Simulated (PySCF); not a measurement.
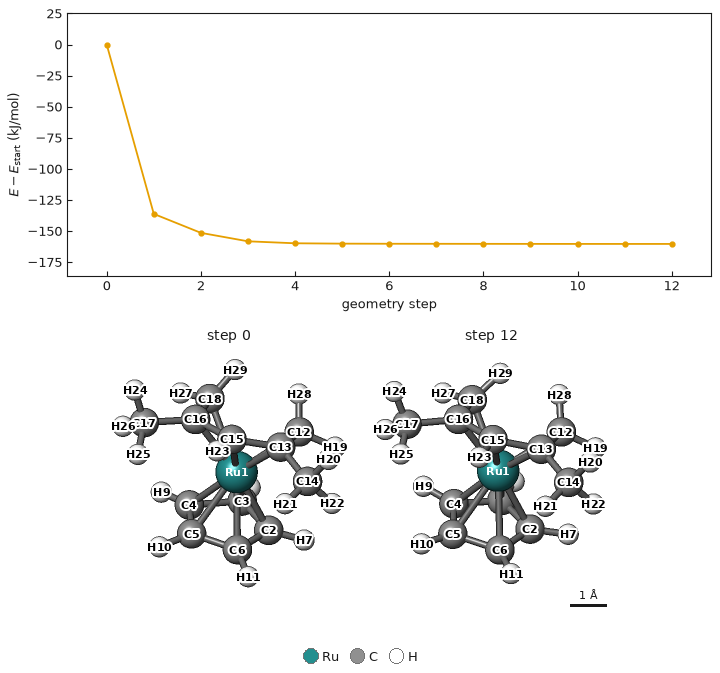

First and last geometry of a relaxation of C12H16Ru, with the history of the run. A ball-and-stick model, seen from a free direction.

The start comes from GFN2-xTB. Its atoms were then displaced at random by about 0.03 Å.

These are results of PBE0-D3(BJ)/def2-SVP geometry optimisation, gas phase in PySCF, not measurements. 

Read the history and describe the run.

It converged. Over 12 geometry steps the energy falls by 160.3 kJ/mol. The atom that moves furthest after the best rigid fit is an H atom (0.26 Å). Largest moves by element: H 0.26 Å, C 0.10 Å, Ru 0.04 Å. Among the contacts that change: C–C 1.586 → 1.435 Å, C–C 1.341 → 1.433 Å, C–Ru 2.215 → 2.137 Å, C–Ru 2.235 → 2.162 Å. Among the angles between lasting bonds that change: Ru–C–H 134.8° → 123.2°, Ru–C–H 135.6° → 124.4°, C–C–H 134.9° → 125.8°.

The PBE0-D3(BJ)/def2-SVP geometry optimisation behind this (29 atoms in its input) took 6.9 min of wall time on 2 threads of Intel Xeon Platinum 8581C, with a peak memory of 2.4 GiB. The host was shared with other jobs, which can slow a run.
